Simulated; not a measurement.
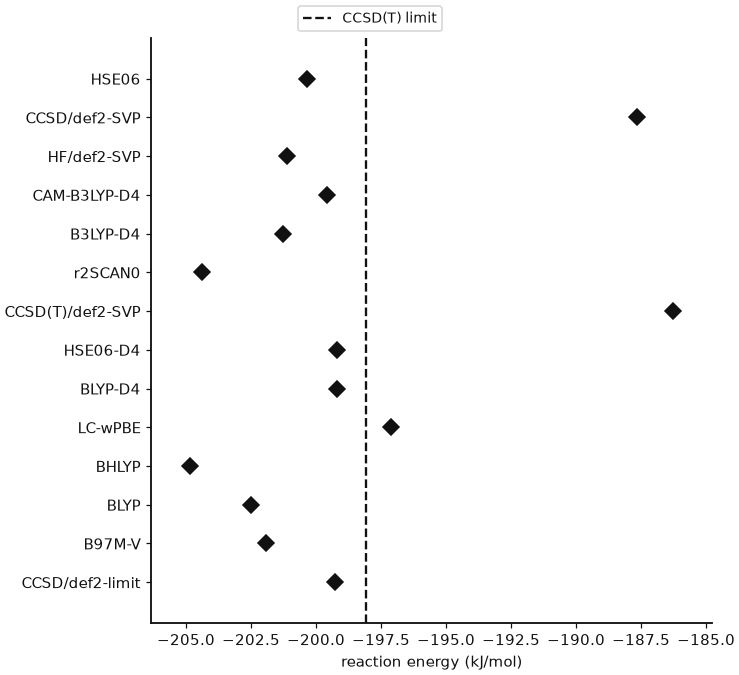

Electronic reaction energy of GeNH₃ ([NH2][GeH]) [singlet] + C₂H₇B₂Cl (BB(C)CCl) → GeNH₂Cl ([NH2][Ge][Cl]) [singlet] + C₂H₈B₂ (BB(C)C) (SMILES in brackets) at several levels (functionals in def2-TZVPP unless a basis is named), isolated molecules at PBE0-D4 triple-zeta geometries, minima by their frequencies, no zero-point or thermal terms. The line is frozen-core CCSD(T) at the basis limit (MP2 extrapolated from triple and quadruple zeta, plus CCSD(T) less MP2 in a smaller set). No dispersion term is added to HSE06, r2SCAN0, LC-wPBE, BHLYP and BLYP. The distance of CCSD/def2-SVP, HF/def2-SVP and CCSD(T)/def2-SVP to the limit includes basis error. The limit lies 4.3 kJ/mol from CCSD(T)/def2-TZVPP, so the line itself is uncertain by a part of that.

Q: Which level comes closest to the line (CCSD(T) limit), and which misses most?

A: Closest LC-wPBE (−197.1 kJ/mol), against −198.1 kJ/mol; farthest CCSD(T)/def2-SVP (−186.3 kJ/mol).

Q: What range do the values span, the line included?

A: From −204.8 kJ/mol (BHLYP) to −186.3 kJ/mol (CCSD(T)/def2-SVP).

Known limits of this run: no scalar relativity up to krypton; outer-core shells are correlated without core-valence functions, which makes the correlated values less sure; one conformer of each flexible molecule.
